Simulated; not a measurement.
# Ti3B: a trial structure relaxed, part 2 of 3

Aim: relax Ti3B from this start, AlF3 type (R-3c, No. 167), and see where it ends.

DFT PBE, scalar-relativistic, plane waves, PAW. Earlier steps stand in the parts before.

### 3 Rough relaxation on the coarse mesh

The input, input.yaml:

```yaml
crystal:
  lattice:
    - [2.65792531, 1.5345538931, 4.4729795273]
    - [-2.65792531, 1.5345538931, 4.4729795273]
    - [0.0, -3.0691077864, 4.4729795273]
  atoms:
    - { symbol: Ti, position: [0.1775, 0.3225, 0.75] }
    - { symbol: Ti, position: [0.75, 0.1775, 0.3225] }
    - { symbol: Ti, position: [0.3225, 0.75, 0.1775] }
    - { symbol: Ti, position: [0.8225, 0.6775, 0.25] }
    - { symbol: Ti, position: [0.25, 0.8225, 0.6775] }
    - { symbol: Ti, position: [0.6775, 0.25, 0.8225] }
    - { symbol: B, position: [0.5, 0.5, 0.5] }
    - { symbol: B, position: [0.0, 0.0, 0.0] }
basis:
  ecutwfc: 420
kpoints:
  mp_grid: { grid: [6, 6, 6] }
hamiltonian:
  xc: pbe
scf:
  occupations: { method: gaussian, width: 0.1 }
  lower_state_search: "off"
output:
  forces: true
  stress: true
  eigenvalues: true
relax:
  adjacent_minimum: "off"
  f_tol: 0.04
  max_steps: 70
  cell: { stress_tol: 0.4 }
```

On the command line:

```console
$ dft run input.yaml --threads 1 --pin off --max-ram 2560MiB --backend cpu --events-out ev --progress --plain --runs-dir out
```

The program printed:

```text
Warning: RAYON_NUM_THREADS=1 ignored (pool sized by the plan → 1); use --threads N
Engine: dft, x86_64-unknown-linux-gnu
Pseudopotentials: kind: paw
Pseudopotential: Ti, paw, valence charge 12, recommended cutoff 420 eV (normal), Ti.paw
Pseudopotential: B, paw, valence charge 3, recommended cutoff 420 eV (normal), B.paw
Functional definition: PBE
  parameter kappa = 0.804
  parameter beta = 0.06672455060314922
  exchange = pbe_x(kappa = kappa, mu = beta*pi^2/3)
  correlation = pbe_c(beta = beta)
Crystal: 8 atoms, lattice volume = 109.464 Å³
Basis set: ecut = 420 eV, 2139 PW (Γ), exchange–correlation on 80×80×80 points (8 copies of the dense FFT grid, shifted against one another)
Bands: 47, of which v1, the nominal top of the filled ones, is band 39 counted from 1 (38 counted from 0)
Symmetry: 12 space group operations
Space group: R-3c (ITA 167), of the structure as read, at distance tolerance 4.8e-5 Å
k-points: 32 of 216
Non-local potential: Ti, projectors of the file, l = 0: 3, l = 1: 2, l = 2: 3, l = 3: 1
Non-local potential: B, projectors of the file, l = 0: 2, l = 1: 2, l = 2: 1
PAW form: soft (Blöchl's): semilocal exchange-correlation on the pseudo side does not see the compensation charge
PAW one-centre angular grid: Ti, 590 points (default); XC on 64 Gauss nodes
PAW one-centre angular grid: B, 110 points (default); XC on 64 Gauss nodes
Initial density: superposition of atomic densities (neutral atoms: chi_scale 0, normalization atom), corrected by the library's trained network
Initial wavefunctions: pseudopotential atomic-orbital guess
Functional: x = pbe(κ = 0.804, μ = 0.2195149727645171), c = pbe(β = 0.06672455060314922)
SCF iter   1: F=—  HF=-15302.311829 eV  |F-HF|=—  |Δ(HF+E_count)|=         —  Δρ=9.95e-3  dr2=1.45e-1  ethr=1.77e-3  ⟨swp⟩=7.3  Hψ=6497  notcnv=0
preconditioner: auto → Kerker (q_TF=auto, 2.578 Å⁻¹)  [metal: Δε(μ)=0.014 eV  Ē_g=3.477 eV  σ=0.100 eV  W_gap=0.08  n_scr=26 (ndim 8)  ℏωp=19.4 eV  f_vac=0.000  D(μ)=8.52/eV (n_scr^D=112)]
SCF iter   2: F=—  HF=-15302.291343 eV  |F-HF|=—  |Δ(HF+E_count)|=   2.05e-2  Δρ=5.71e-3  dr2=4.91e-2  ethr=1.85e-4  ⟨swp⟩=2.0  Hψ=1891  notcnv=0  defer=1
SCF iter   3: F=—  HF=-15302.282054 eV  |F-HF|=—  |Δ(HF+E_count)|=   9.29e-3  Δρ=1.29e-3  dr2=2.91e-3  ethr=6.29e-5  ⟨swp⟩=2.0  Hψ=1934  notcnv=0  defer=1
SCF iter   4: F=—  HF=-15302.281645 eV  |F-HF|=—  |Δ(HF+E_count)|=   4.09e-4  Δρ=4.91e-4  dr2=3.98e-4  ethr=3.73e-6  ⟨swp⟩=2.0  Hψ=1885  notcnv=0  defer=1
SCF iter   5: F=—  HF=-15302.281557 eV  |F-HF|=—  |Δ(HF+E_count)|=   8.81e-5  Δρ=1.51e-4  dr2=3.19e-5  ethr=5.10e-7  ⟨swp⟩=2.0  Hψ=1881  notcnv=0  defer=1
SCF iter   6: F=—  HF=-15302.281552 eV  |F-HF|=—  |Δ(HF+E_count)|=   5.17e-6  Δρ=3.77e-5  dr2=1.45e-6  ethr=4.09e-8  ⟨swp⟩=2.8  Hψ=2010  notcnv=0  defer=15
SCF iter   7: F=-15302.281552 eV  HF=-15302.281552 eV  |F-HF|=9.86e-9  |Δ(HF+E_count)|=   4.13e-7  Δρ=9.43e-6  dr2=8.91e-8  ethr=1.28e-10  ⟨swp⟩=9.3  Hψ=6527  notcnv=0
SCF 1 converged in 7 iterations: F = -15302.281552 eV  dr2 = 8.91e-8
relax step   1: F+E_penalty+E_count = -15302.28155225 eV  Δ(F+E_penalty+E_count) = +0.000e0 eV  max|allowed force component| = 3.069e0 eV/Å  Δτ_max = 0.0000 Å  P = +52.045 GPa  Ω = 109.464 Å³  (7 SCF iters, dr2 threshold 1.00e-7 eV, accepted)
Crystal: 8 atoms, lattice volume = 122.473 Å³
Basis set: ecut = 420 eV, 2397 PW (Γ), exchange–correlation on 80×80×80 points (8 copies of the dense FFT grid, shifted against one another)
Initial density: handed on by an earlier stage of this run
Initial wavefunctions: those handed on with the density
SCF iter   1: F=—  HF=-15307.626932 eV  |F-HF|=—  |Δ(HF+E_count)|=         —  Δρ=2.96e-2  dr2=2.42e0  ethr=3.10e-3  ⟨swp⟩=11.3  Hψ=6685  notcnv=0
preconditioner: auto → Kerker (q_TF=auto, 2.531 Å⁻¹)  [metal: Δε(μ)=0.022 eV  Ē_g=3.081 eV  σ=0.100 eV  W_gap=0.12  n_scr=26 (ndim 8)  ℏωp=18.4 eV  f_vac=0.000  D(μ)=9.57/eV (n_scr^D=112)]
SCF iter   2: F=—  HF=-15307.177340 eV  |F-HF|=—  |Δ(HF+E_count)|=   4.50e-1  Δρ=1.48e-2  dr2=6.54e-1  ethr=3.10e-3  ⟨swp⟩=2.0  Hψ=2073  notcnv=0  defer=7
SCF iter   3: F=—  HF=-15307.005388 eV  |F-HF|=—  |Δ(HF+E_count)|=   1.72e-1  Δρ=2.60e-3  dr2=1.81e-2  ethr=8.39e-4  ⟨swp⟩=2.1  Hψ=2163  notcnv=0  defer=39
SCF iter   4: F=—  HF=-15307.001019 eV  |F-HF|=—  |Δ(HF+E_count)|=   4.37e-3  Δρ=9.71e-4  dr2=2.08e-3  ethr=2.32e-5  ⟨swp⟩=2.0  Hψ=2258  notcnv=0  defer=38
SCF iter   5: F=—  HF=-15307.000548 eV  |F-HF|=—  |Δ(HF+E_count)|=   4.71e-4  Δρ=3.32e-4  dr2=1.88e-4  ethr=2.66e-6  ⟨swp⟩=2.0  Hψ=1878  notcnv=0  defer=38
SCF iter   6: F=—  HF=-15307.000513 eV  |F-HF|=—  |Δ(HF+E_count)|=   3.44e-5  Δρ=8.90e-5  dr2=1.30e-5  ethr=2.42e-7  ⟨swp⟩=2.2  Hψ=1865  notcnv=0  defer=38
SCF iter   7: F=-15307.000513 eV  HF=-15307.000513 eV  |F-HF|=1.89e-8  |Δ(HF+E_count)|=   6.04e-7  Δρ=2.46e-5  dr2=6.21e-7  ethr=1.03e-9  ⟨swp⟩=11.1  Hψ=7697  notcnv=0
SCF 2 converged in 7 iterations: F = -15307.000513 eV  dr2 = 6.21e-7
relax step   2: F+E_penalty+E_count = -15307.00051264 eV  Δ(F+E_penalty+E_count) = -4.719e0 eV  max|allowed force component| = 2.238e0 eV/Å  Δτ_max = 0.1087 Å  P = +21.251 GPa  Ω = 122.473 Å³  energy of the carried Pulay correction = -5.199e-3 eV  (7 SCF iters, dr2 threshold 8.00e-7 eV, accepted)
Crystal: 8 atoms, lattice volume = 128.030 Å³
Basis set: ecut = 420 eV, 2531 PW (Γ), exchange–correlation on 80×80×80 points (8 copies of the dense FFT grid, shifted against one another)
iter 1 solved again at ethr=2.24e-3 eV; its pass at ethr=3.10e-3 eV (dr2=1.75e0 eV) is discarded
SCF iter   1: F=—  HF=-15310.188192 eV  |F-HF|=—  |Δ(HF+E_count)|=         —  Δρ=2.63e-2  dr2=1.75e0  ethr=2.24e-3  ⟨swp⟩=1.0  Hψ=9306  notcnv=0
preconditioner: auto → Kerker (q_TF=auto, 2.512 Å⁻¹)  [metal: Δε(μ)=0.004 eV  Ē_g=2.950 eV  σ=0.100 eV  W_gap=0.02  n_scr=26 (ndim 8)  ℏωp=18.0 eV  f_vac=0.000  D(μ)=11.03/eV (n_scr^D=138)]
SCF iter   2: F=—  HF=-15309.871370 eV  |F-HF|=—  |Δ(HF+E_count)|=   3.17e-1  Δρ=1.37e-2  dr2=4.70e-1  ethr=2.24e-3  ⟨swp⟩=2.0  Hψ=1802  notcnv=0
SCF iter   3: F=—  HF=-15309.763138 eV  |F-HF|=—  |Δ(HF+E_count)|=   1.08e-1  Δρ=2.15e-3  dr2=7.37e-3  ethr=6.02e-4  ⟨swp⟩=2.0  Hψ=2457  notcnv=0  defer=40
SCF iter   4: F=—  HF=-15309.762437 eV  |F-HF|=—  |Δ(HF+E_count)|=   7.01e-4  Δρ=8.01e-4  dr2=1.05e-3  ethr=9.45e-6  ⟨swp⟩=2.0  Hψ=1940  notcnv=0  defer=40
SCF iter   5: F=—  HF=-15309.762327 eV  |F-HF|=—  |Δ(HF+E_count)|=   1.10e-4  Δρ=1.92e-4  dr2=5.95e-5  ethr=1.34e-6  ⟨swp⟩=2.0  Hψ=1862  notcnv=0  defer=40
SCF iter   6: F=—  HF=-15309.762319 eV  |F-HF|=—  |Δ(HF+E_count)|=   7.89e-6  Δρ=5.00e-5  dr2=4.11e-6  ethr=7.62e-8  ⟨swp⟩=2.0  Hψ=1907  notcnv=0  defer=40
SCF iter   7: F=-15309.762319 eV  HF=-15309.762319 eV  |F-HF|=5.95e-8  |Δ(HF+E_count)|=   5.67e-7  Δρ=1.38e-5  dr2=2.69e-7  ethr=1.03e-9  ⟨swp⟩=12.1  Hψ=7098  notcnv=0
SCF 3 converged in 7 iterations: F = -15309.762319 eV  dr2 = 2.69e-7
relax step   3: F+E_penalty+E_count = -15309.76231873 eV  Δ(F+E_penalty+E_count) = -2.762e0 eV  max|allowed force component| = 1.374e0 eV/Å  Δτ_max = 0.1966 Å  P = +3.887 GPa  Ω = 128.030 Å³  energy of the carried Pulay correction = -7.248e-3 eV  (7 SCF iters, dr2 threshold 8.00e-7 eV, accepted)
[... 12 lines left out ...]
relax step   4: F+E_penalty+E_count = -15310.90283137 eV  Δ(F+E_penalty+E_count) = -1.141e0 eV  max|allowed force component| = 1.700e-1 eV/Å  Δτ_max = 0.1948 Å  P = -1.592 GPa  Ω = 125.386 Å³  energy of the carried Pulay correction = -6.285e-3 eV  (7 SCF iters, dr2 threshold 8.00e-7 eV, accepted)
[... 11 lines left out ...]
relax step   5: F+E_penalty+E_count = -15310.96996310 eV  Δ(F+E_penalty+E_count) = -6.713e-2 eV  max|allowed force component| = 2.405e-1 eV/Å  Δτ_max = 0.0535 Å  P = -0.589 GPa  Ω = 122.729 Å³  energy of the carried Pulay correction = -5.296e-3 eV  (6 SCF iters, dr2 threshold 8.00e-7 eV, accepted)
[... 10 lines left out ...]
relax step   6: F+E_penalty+E_count = -15311.00584906 eV  Δ(F+E_penalty+E_count) = -3.589e-2 eV  max|allowed force component| = 2.408e-2 eV/Å  Δτ_max = 0.0282 Å  P = -0.619 GPa  Ω = 123.569 Å³  energy of the carried Pulay correction = -5.611e-3 eV  (6 SCF iters, dr2 threshold 8.00e-7 eV, accepted)
[... 13 lines left out ...]
relax step   7: F+E_penalty+E_count = -15311.00769879 eV  Δ(F+E_penalty+E_count) = -1.850e-3 eV  max|allowed force component| = 3.494e-3 eV/Å  Δτ_max = 0.0048 Å  P = +0.103 GPa  Ω = 122.794 Å³  energy of the carried Pulay correction = -5.321e-3 eV  (6 SCF iters, dr2 threshold 8.00e-7 eV, accepted)
[... 11 lines left out ...]
relax step   8: F+E_penalty+E_count = -15311.03167620 eV  Δ(F+E_penalty+E_count) = -2.398e-2 eV  max|allowed force component| = 4.419e-3 eV/Å  Δτ_max = 0.0000 Å  P = +0.440 GPa  Ω = 122.794 Å³  stress off target by 9.93e-1 GPa  SCF on the basis re-selected at this cell (its energy is not comparable with the rows above)  (6 SCF iters)
[... 13 lines left out ...]
relax step   9: F+E_penalty+E_count = -15311.03338558 eV  Δ(F+E_penalty+E_count) = -1.709e-3 eV  max|allowed force component| = 3.615e-5 eV/Å  Δτ_max = 0.0013 Å  P = +0.015 GPa  Ω = 123.224 Å³  energy of the carried Pulay correction = -1.329e-4 eV  (6 SCF iters, dr2 threshold 8.00e-7 eV, accepted)
iter 1 solved again at ethr=5.14e-7 eV; its pass at ethr=3.10e-3 eV (dr2=4.01e-4 eV) is discarded
SCF iter   1: F=—  HF=-15311.033515 eV  |F-HF|=—  |Δ(HF+E_count)|=         —  Δρ=1.66e-5  dr2=1.38e-8  ethr=5.14e-7  ⟨swp⟩=3.2  Hψ=9252  notcnv=0
eigensolver tolerance schedule: the retry pair's looser diagonalisation over-reported the residual by 28929.29 of it (diagonalisation noise at an unbounded share of the residual, at the tolerance the schedule requests for it); recorded, not acted on — ethr = c·dr2/N_el stays at c = 1.0e-1
preconditioner: auto → Kerker (q_TF=auto, 2.528 Å⁻¹)  [metal: Δε(μ)=0.006 eV  Ē_g=3.083 eV  σ=0.100 eV  W_gap=0.04  n_scr=34 (ndim 8)  ℏωp=18.3 eV  f_vac=0.000  D(μ)=9.54/eV (n_scr^D=120)]
SCF iter   2: F=—  HF=-15311.033519 eV  |F-HF|=—  |Δ(HF+E_count)|=   3.59e-6  Δρ=8.52e-6  dr2=3.90e-9  ethr=1.78e-11  ⟨swp⟩=3.1  Hψ=3298  notcnv=0
iter 3 did not close the SCF: its close was put off for the readings that it lacked (scf_convergence_deferred on its scf_iter line)
SCF iter   3: F=-15311.033519 eV  HF=-15311.033519 eV  |F-HF|=1.52e-9  |Δ(HF+E_count)|=   2.27e-7  Δρ=8.38e-7  dr2=1.58e-10  ethr=4.99e-12  ⟨swp⟩=2.0  Hψ=1972  notcnv=0
iter 4 did not close the SCF: its close was put off for the readings that it lacked (scf_convergence_deferred on its scf_iter line)
SCF iter   4: F=-15311.033519 eV  HF=-15311.033519 eV  |F-HF|=2.55e-11  |Δ(HF+E_count)|=   1.53e-9  Δρ=1.65e-7  dr2=2.40e-11  ethr=1.00e-12  ⟨swp⟩=1.0  Hψ=1504  notcnv=0
iter 5 did not close the SCF: its close was put off for the readings that it lacked (scf_convergence_deferred on its scf_iter line)
SCF iter   5: F=-15311.033519 eV  HF=-15311.033519 eV  |F-HF|=5.46e-12  |Δ(HF+E_count)|=  3.27e-11  Δρ=3.29e-8  dr2=1.31e-12  ethr=1.00e-12  ⟨swp⟩=1.0  Hψ=1504  notcnv=0
iter 6 did not close the SCF: its close was put off for the readings that it lacked (scf_convergence_deferred on its scf_iter line)
SCF iter   6: F=-15311.033519 eV  HF=-15311.033519 eV  |F-HF|=5.46e-12  |Δ(HF+E_count)|=  5.46e-12  Δρ=1.45e-8  dr2=3.04e-13  ethr=1.00e-12  ⟨swp⟩=1.0  Hψ=1504  notcnv=0
SCF iter   7: F=-15311.033519 eV  HF=-15311.033519 eV  |F-HF|=1.82e-12  |Δ(HF+E_count)|=    0.00e0  Δρ=5.78e-9  dr2=3.96e-14  ethr=1.00e-12  ⟨swp⟩=1.7  Hψ=3343  notcnv=0
SCF 10 converged in 7 iterations: F = -15311.033519 eV  dr2 = 3.96e-14
relax step  10: F+E_penalty+E_count = -15311.03351893 eV  Δ(F+E_penalty+E_count) = -1.334e-4 eV  max|allowed force component| = 2.663e-5 eV/Å  Δτ_max = 0.0000 Å  P = +0.014 GPa  Ω = 123.224 Å³  stress off target by 4.61e-2 GPa  SCF on the basis re-selected at this cell (its energy is not comparable with the rows above)  (7 SCF iters)
basis re-selected at this cell: Δ(F+E_penalty+E_count) = -1.334e-4 eV, ΔP = -0.002 GPa vs the last step (what re-selecting the basis moved, of the pressure what is left beyond the Pulay correction that the steps carried, after the strain that the cell walked since its last selection, with what the two solves' SCF thresholds leave and, on support functions, any second-order correction that the steps lacked; it is no measure of the basis error at this ecutwfc). This SCF's stress stands 4.61e-2 GPa from its target on what of the cell is left free (relax.cell.stress_tol is 4.00e-1 GPa) and its largest allowed force component is 2.66e-5 eV/Å (relax.f_tol is 4.00e-2 eV/Å): within both
SCF converged after 7 iterations
Free energy (F): -15311.033519 eV
Harris-Foulkes:  -15311.033519 eV  (|F-HF|=1.82e-12)
Internal energy: -15310.985802 eV  (E = F + TS)
E sigma→0 (E₀):  -15311.009661 eV
Entropy (-TS):   -0.047717 eV (-5.965 meV/atom)
Fermi energy:    11.797105 eV
--- Per-component energies (eV) ---
  E_band       = -1002.519456
  E_kinetic    = 1724.212413
  E_local      = -5222.818952  (includes V_loc(G=0)·N_el)
  E_nonlocal   = 68.528943
  E_hartree    = 2130.035235
  E_xc         = -648.430213
  E_vxc        = -807.005275  (∫ρ·V_xc dr)
  E_paw        = -6439.812565  (= ΣΔE_a)
  E_vpaw       = -1025.507798  (= ΣTr[D̂ρ^β])
  E_aug_tail   = 0.000743  (compensation charges beyond the density's cutoff)
  E_ewald      = -6922.701406
  E_smearing   = -0.047717  (= −TS)
  E_closure    = 0.000000  (closes the sum)
  Σ components = -15311.033519   (vs F -15311.033519, Δ=0.00e0)
--- Forces (eV/Å), atoms counted from 1 ---
  atom   1  Ti    -0.00002663     0.00000000     0.00000000
  atom   2  Ti     0.00001332    -0.00002307    -0.00000000
  atom   3  Ti     0.00001332     0.00002307     0.00000000
  atom   4  Ti     0.00002663    -0.00000000    -0.00000000
  atom   5  Ti    -0.00001332     0.00002307     0.00000000
  atom   6  Ti    -0.00001332    -0.00002307    -0.00000000
  atom   7  B      0.00000000     0.00000000    -0.00000000
  atom   8  B      0.00000000    -0.00000000    -0.00000000
  max |Σ_I F_I| component: 1.62e-17 eV/Å
--- Stress (GPa, compression-positive) ---
       -0.002656      -0.000000       0.000000
        0.000000      -0.002656      -0.000000
        0.000000      -0.000000       0.046075
  P = ⅓ Tr σ = 0.0136 GPa (0.136 kbar)
--- Band table (eV; the first three rows and the last of 32) ---
  k-point 0: bands = ["-44.7850", "-44.7242", "-44.7051", "-44.7051", "-44.7044", "-44.7044", "-21.2292", "-21.1673", "-21.1673", "-21.1481", "-21.0978", "-21.0884", "-21.0884", "-21.0266", "-21.0149", "-20.9510", "-20.9510", "-20.9264", "-20.9264", "-20.7959", "-20.7959", "-20.7744", "-20.7744", "-20.7733", "3.9096", "6.4253", "8.3625", "9.1193", "9.1193", "9.3236", "10.3442", "10.4100", "10.4100", "11.0042", "11.0943", "11.0943", "11.4782", "11.7873", "11.9709", "11.9709", "12.5868", "12.5868", "12.6581", "13.0998", "13.0998", "13.1367", "13.2328"]
  k-point 1: bands = ["-44.7795", "-44.7221", "-44.7113", "-44.7082", "-44.7045", "-44.7029", "-21.2190", "-21.1988", "-21.1793", "-21.1410", "-21.1077", "-21.0898", "-21.0284", "-20.9998", "-20.9864", "-20.9674", "-20.9501", "-20.9391", "-20.9269", "-20.8297", "-20.8052", "-20.7794", "-20.7771", "-20.7729", "4.0921", "6.2574", "8.5485", "8.6893", "9.1802", "9.8482", "10.0844", "10.1041", "10.4546", "10.8513", "11.0542", "11.2021", "11.4680", "11.6133", "12.0308", "12.1974", "12.3122", "12.6971", "12.8345", "12.8500", "13.1183", "13.1961", "13.2153"]
  k-point 2: bands = ["-44.7645", "-44.7257", "-44.7160", "-44.7106", "-44.7074", "-44.7044", "-21.2250", "-21.2077", "-21.1793", "-21.1438", "-21.0847", "-21.0329", "-21.0233", "-20.9879", "-20.9768", "-20.9585", "-20.9427", "-20.9388", "-20.9256", "-20.8999", "-20.8204", "-20.7936", "-20.7810", "-20.7782", "4.5840", "5.8250", "8.4459", "8.9540", "9.1239", "9.6384", "9.6461", "10.3069", "10.6830", "10.8683", "10.9517", "11.2022", "11.2968", "11.3520", "11.9359", "11.9791", "12.5247", "12.5966", "12.6825", "12.7359", "13.0676", "13.3216", "13.3695"]
  k-point 31: bands = ["-44.7547", "-44.7547", "-44.7048", "-44.7048", "-44.7048", "-44.7048", "-21.1487", "-21.1487", "-21.1061", "-21.1061", "-21.1061", "-21.1061", "-21.0688", "-21.0688", "-20.9483", "-20.9483", "-20.9483", "-20.9483", "-20.9300", "-20.9300", "-20.7981", "-20.7981", "-20.7981", "-20.7981", "5.0636", "5.0636", "8.7929", "8.7929", "9.6236", "9.6236", "9.6236", "9.6236", "10.9787", "10.9787", "11.3513", "11.3513", "11.5274", "11.5274", "11.5274", "11.5274", "12.2849", "12.2849", "12.6562", "12.6562", "12.6562", "12.6562", "14.2235"]
--- Relaxed structure (8 steps of the walk, 8 accepted, 2 SCFs on fresh bases) ---
  F+E_penalty+E_count = -15311.03351893 eV   max|allowed force component| = 2.663e-5 eV/Å   (the final SCF, on the basis selected at the relaxed cell)
  cell:  # Å, volume = 123.2243 Å³
    - [2.6531659715997367, 1.5318060878702047, 5.053321061412351]
    - [-2.6531659715997367, 1.5318060878702047, 5.053321061412351]
    - [2.1180543264907422e-17, -3.0636121758533843, 5.0533210613781065]
  atoms:
    - { symbol: Ti, position: [0.07796730579172989, 0.4220326942082704, 0.75] }
    - { symbol: Ti, position: [0.7500000000000002, 0.07796730579172984, 0.4220326942082703] }
    - { symbol: Ti, position: [0.4220326942082704, 0.7500000000000001, 0.07796730579172972] }
    - { symbol: Ti, position: [0.9220326942082705, 0.57796730579173, 0.25000000000000017] }
    - { symbol: Ti, position: [0.25000000000000017, 0.9220326942082706, 0.5779673057917298] }
    - { symbol: Ti, position: [0.57796730579173, 0.25000000000000033, 0.9220326942082705] }
    - { symbol: B, position: [0.5000000000000001, 0.5000000000000001, 0.5] }
    - { symbol: B, position: [2.72918199034702e-19, -4.613251234401018e-19, 1.8840692438497555e-19] }
```

It took 2.6 min on 1 thread of Intel Xeon Platinum 8259CL at 2.50GHz (Skylake/Cascade Lake), shared host; peak memory 0.54 GiB.

The steps of the relaxation:

```
step  E - E(step 1) (eV/cell)  largest force component (eV/Å)  pressure (GPa)  volume (Å³)
   1                   0.0000                          3.0691           52.05       109.46
   2                  -4.7190                          2.2384           21.25       122.47
   3                  -7.4808                          1.3744            3.89       128.03
   4                  -8.6213                          0.1700           -1.59       125.39
   5                  -8.6884                          0.2405           -0.59       122.73
   6                  -8.7243                          0.0241           -0.62       123.57
   7                  -8.7261                          0.0035            0.10       122.79
   8                  -8.7501                          0.0044            0.44       122.79
   9                  -8.7518                          0.0000            0.02       123.22
  10                  -8.7520                          0.0000            0.01       123.22
```

Step 1 is the start. Steps 8, 10 each repeat the geometry before them on a plane-wave basis chosen anew, so the energy can jump there without any move.

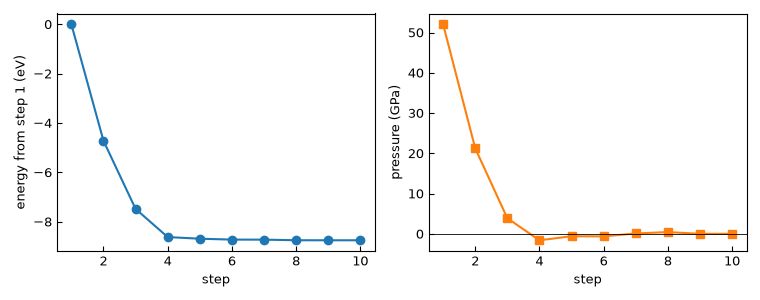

Energy and pressure along the relaxation.

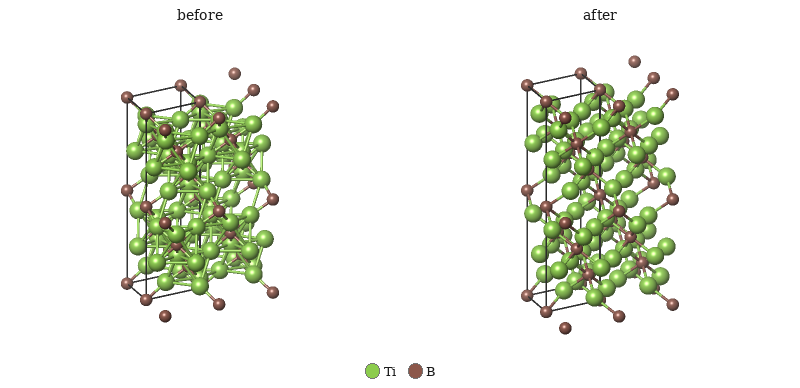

The structure before (left) and after (right) the relaxation, drawn at the same scale.

Lengths and angles in the start's conventional setting:

|  | before | after | change |
| --- | --- | --- | --- |
| a (Å) | 5.316 | 5.306 | -0.2 % |
| b (Å) | 5.316 | 5.306 | -0.2 % |
| c (Å) | 13.419 | 15.160 | +13.0 % |
| volume (Å³/atom) | 13.68 | 15.40 | +12.6 % |
| shortest distance (Å) | 1.937 | 2.185 | +12.8 % |
| space group (0.01 Å) | R-3c | R-3c | same |

Forces and stress were held to the start's 12 operations: a distortion of lower symmetry was not tested.

(Part 2 of 3 ends here.)
